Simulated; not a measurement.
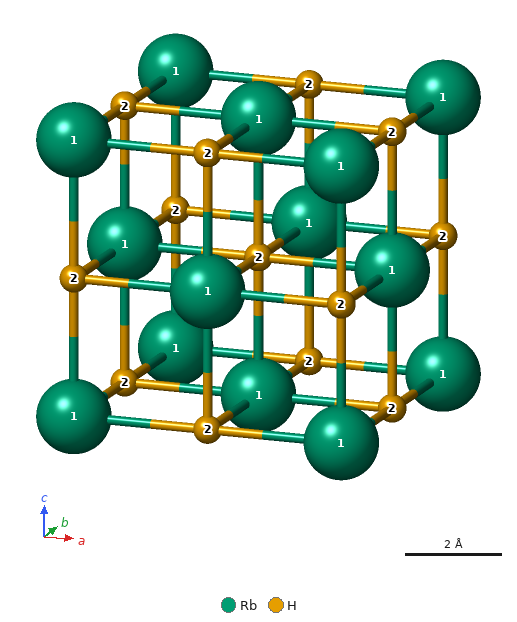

**Figure 1.** The structure (ball-and-stick view of the cell 4 times as large as that of the calculation, set on its symmetry axes, seen slightly off an axis; atoms are numbered from 1 in the order of the input). An atom can appear more than once, as a periodic image.

Single-point calculation, with input and output: RbH

- system: RbH (Fm-3m, 2 atoms in the cell)
- method: DFT, PBE, plane waves, PAW, no spin polarisation

The structure was built on a prototype by a generator. The geometry comes from this level: r2SCAN. It belongs to a series of runs on one base structure; here: accuracy = high. Figures and captions count atoms from 1; the log counts them from 0 in places.

The program's output
```
scf.n_extra_bands = 4 over 5 filled bands (N_el = 10.0): the run solves 9 bands
Engine: dft, aarch64-unknown-linux-gnu
Pseudopotentials: kind: paw
Pseudopotential: Rb, paw, valence charge 9, recommended cutoff 420 eV (normal), Rb.paw
Pseudopotential: H, paw, valence charge 1, recommended cutoff 420 eV (normal), H.paw
Functional definition: PBE
  parameter kappa = 0.804
  parameter beta = 0.06672455060314922
  exchange = pbe_x(kappa = kappa, mu = beta*pi^2/3)
  correlation = pbe_c(beta = beta)
Crystal: 2 atoms, lattice volume = 54.115 Å³
Basis set: ecut = 420 eV, 1067 PW (Γ), exchange–correlation on 72×72×72 points (8 copies of the dense FFT grid, shifted against one another)
Bands: 9, of which v1, the nominal top of the filled ones, is band 5 counted from 1 (4 counted from 0)
Symmetry: 48 space group operations
Space group: Fm-3m (ITA 225), of the structure as read, at distance tolerance 3.8e-5 Å
k-points: 16 of 216
Non-local potential: Rb, projectors of the file, l = 0: 3, l = 1: 2, l = 2: 2
Non-local potential: H, projectors of the file, l = 0: 2, l = 1: 1
PAW form: soft (Blöchl's): semilocal exchange-correlation on the pseudo side does not see the compensation charge
PAW one-centre angular grid: Rb, 110 points (default); XC on 64 Gauss nodes
PAW one-centre angular grid: H, 110 points (default); XC on 64 Gauss nodes
Initial density: superposition of atomic densities (neutral atoms: chi_scale 0, normalization atom), corrected by the library's trained network
Initial wavefunctions: pseudopotential atomic-orbital guess
Functional: x = pbe(κ = 0.804, μ = 0.2195149727645171), c = pbe(β = 0.06672455060314922)
SCF iter   1: F=—  HF=-3283.540550 eV  |F-HF|=—  |Δ(HF+E_count)|=         —  Δρ=2.61e-4  dr2=4.09e-5  ethr=1.77e-3  ⟨swp⟩=5.6  Hψ=953  notcnv=0  defer=26
preconditioner: auto → none  [insulator: Δε(μ)=2.916 eV  Ē_g=14.087 eV  n_scr=8 (ndim 8)  ℏωp=14.3 eV  f_vac=0.027  ε∞_Penn≈2.0]
SCF iter   2: F=—  HF=-3283.540884 eV  |F-HF|=—  |Δ(HF+E_count)|=   3.33e-4  Δρ=8.98e-5  dr2=1.49e-6  ethr=4.09e-7  ⟨swp⟩=3.2  Hψ=455  notcnv=0  defer=28
SCF iter   3: F=—  HF=-3283.540906 eV  |F-HF|=—  |Δ(HF+E_count)|=   2.22e-5  Δρ=4.71e-5  dr2=3.41e-7  ethr=1.49e-8  ⟨swp⟩=2.2  Hψ=211  notcnv=0  defer=28
iter 4 did not close the SCF: its close was put off for the readings that it lacked (scf_convergence_deferred on its scf_iter line)
SCF iter   4: F=-3283.540917 eV  HF=-3283.540917 eV  |F-HF|=7.89e-9  |Δ(HF+E_count)|=   1.08e-5  Δρ=3.64e-6  dr2=3.88e-9  ethr=3.41e-9  ⟨swp⟩=2.0  Hψ=232  notcnv=0  defer=30
iter 5 did not close the SCF: its close was put off for the readings that it lacked (scf_convergence_deferred on its scf_iter line)
SCF iter   5: F=-3283.540917 eV  HF=-3283.540917 eV  |F-HF|=1.27e-9  |Δ(HF+E_count)|=   7.54e-9  Δρ=1.40e-6  dr2=3.71e-10  ethr=3.88e-11  ⟨swp⟩=2.1  Hψ=211  notcnv=0  defer=30
SCF iter   6: F=-3283.540917 eV  HF=-3283.540917 eV  |F-HF|=1.00e-11  |Δ(HF+E_count)|=   1.45e-9  Δρ=1.11e-7  dr2=7.26e-12  ethr=3.71e-12  ⟨swp⟩=6.9  Hψ=817  notcnv=0
SCF 1 converged in 6 iterations: F = -3283.540917 eV  dr2 = 7.26e-12
  Residual-converged pass: ⟨swp⟩=5.5  Hψ=483  notcnv=0  max |occ|·‖R‖ = 7.0e-9 eV (tolerance 1.0e-8 eV)  dr2=7.64e-12  dr2_onsite=5.71e-13  max |Δocc| = 0.0e0
  greatest PAW one-centre occupation: 0.973 electrons in one spin orbital (limit 2), on the Rb atom at site 0 (counted from 0), in its partial waves of l = 0
```

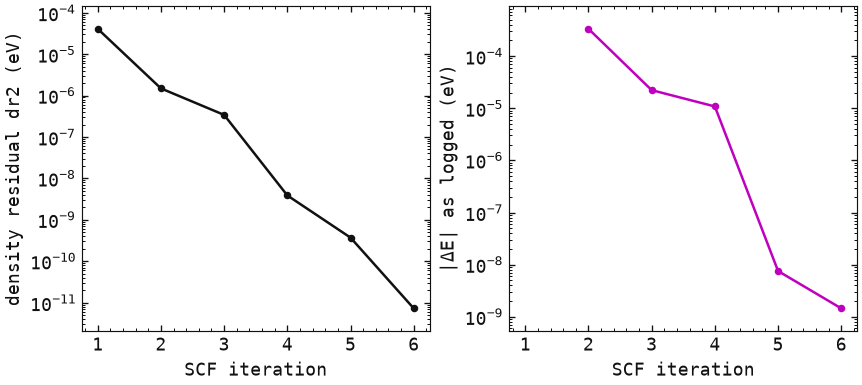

**Figure 2.** Convergence of the self-consistent field: density residual dr2 and size of the energy change against the SCF iteration. The residual falls at every step.

```
SCF converged after 6 iterations
Free energy (F): -3283.540917 eV
Harris-Foulkes:  -3283.540917 eV  (|F-HF|=1.00e-11)
Internal energy: -3283.540917 eV  (E = F + TS)
E sigma→0 (E₀):  -3283.540917 eV
Fermi energy:    2.252359 eV
--- Per-component energies (eV) ---
  E_band       = -92.193790
  E_kinetic    = 205.724440
  E_local      = -576.324121  (includes V_loc(G=0)·N_el)
  E_nonlocal   = 174.521450
  E_hartree    = 145.047838
  E_xc         = -139.756358
  E_vxc        = -148.730883  (∫ρ·V_xc dr)
  E_paw        = -2618.411486  (= ΣΔE_a)
  E_vpaw       = -37.479208  (= ΣTr[D̂ρ^β])
  E_aug_tail   = -0.001114  (compensation charges beyond the density's cutoff)
  E_ewald      = -474.341566
  E_smearing   = -0.000000  (= −TS)
  E_closure    = 0.000000  (closes the sum)
  Σ components = -3283.540917   (vs F -3283.540917, Δ=0.00e0)
--- Forces (eV/Å), atoms counted from 1 ---
  atom   1  Rb    -0.00000000     0.00000000     0.00000000
  atom   2  H      0.00000000    -0.00000000    -0.00000000
  max |Σ_I F_I| component: 8.14e-31 eV/Å
--- Stress (GPa, compression-positive) ---
        0.275291       0.000000      -0.000000
        0.000000       0.275291       0.000000
        0.000000       0.000000       0.275291
  P = ⅓ Tr σ = 0.2753 GPa (2.753 kbar)
--- Band table (eV; the first three rows and the last of 16) ---
  k-point 0: bands = ["-23.8889", "-7.7763", "-7.7763", "-7.7763", "0.3847", "9.0451", "9.1193", "9.1193", "9.1193"]
  k-point 1: bands = ["-23.8788", "-7.9149", "-7.7908", "-7.7908", "0.7718", "7.8024", "9.1130", "9.2310", "9.2310"]
  k-point 2: bands = ["-23.8586", "-8.1724", "-7.8196", "-7.8196", "1.6609", "6.0297", "8.7993", "8.7993", "9.6198"]
  k-point 15: bands = ["-23.8355", "-8.1526", "-8.0145", "-7.9592", "1.7454", "7.0074", "7.4661", "8.8930", "11.8329"]
```

This output came from the following input.

Input file
```yaml
crystal:
  lattice:
    - [0.0, 3.0021212921, 3.0021212921]
    - [3.0021212921, 0.0, 3.0021212921]
    - [3.0021212921, 3.0021212921, 0.0]
  atoms:
    - { symbol: Rb, position: [0.0, 0.0, 0.0] }
    - { symbol: H, position: [0.5, 0.5, 0.5] }
kpoints:
  mp_grid: { grid: [6, 6, 6] }
hamiltonian:
  xc: pbe
scf:
  occupations: { method: fixed }
  n_extra_bands: 4
output:
  forces: true
  stress: true
  eigenvalues: true
accuracy: high
```

Run as:
```bash
dft run input.yaml --threads 4 --pin off --max-ram 3686MiB --backend cpu --events-out ev --progress --plain --runs-dir out
```

Key numbers

```json
{"quantity": "outcome", "value": "converged"}
{"quantity": "space group (tolerance 0.01 Å)", "value": "Fm-3m (225)"}
{"quantity": "electrons treated", "value": "10"}
{"quantity": "free energy", "value": "−3283.5409 eV"}
{"quantity": "Fermi energy", "value": "2.252 eV"}
{"quantity": "gap on the k-point mesh", "value": "2.91 eV"}
{"quantity": "pressure", "value": "0.28 GPa"}
{"quantity": "largest force (length of the vector)", "value": "under 0.001 eV/Å"}
{"quantity": "hardware", "value": "4 threads of Arm Neoverse V1, 112 GiB of memory available, shared host"}
{"quantity": "peak memory", "value": "0.28 GiB"}
```

Remarks

Settings chosen away from the usual ones: accuracy = high.

Timing: the run behind this (2 atoms in its input) needed 0.43 s of wall time on 4 threads of Arm Neoverse V1. The machine was shared, and the program was a development build.
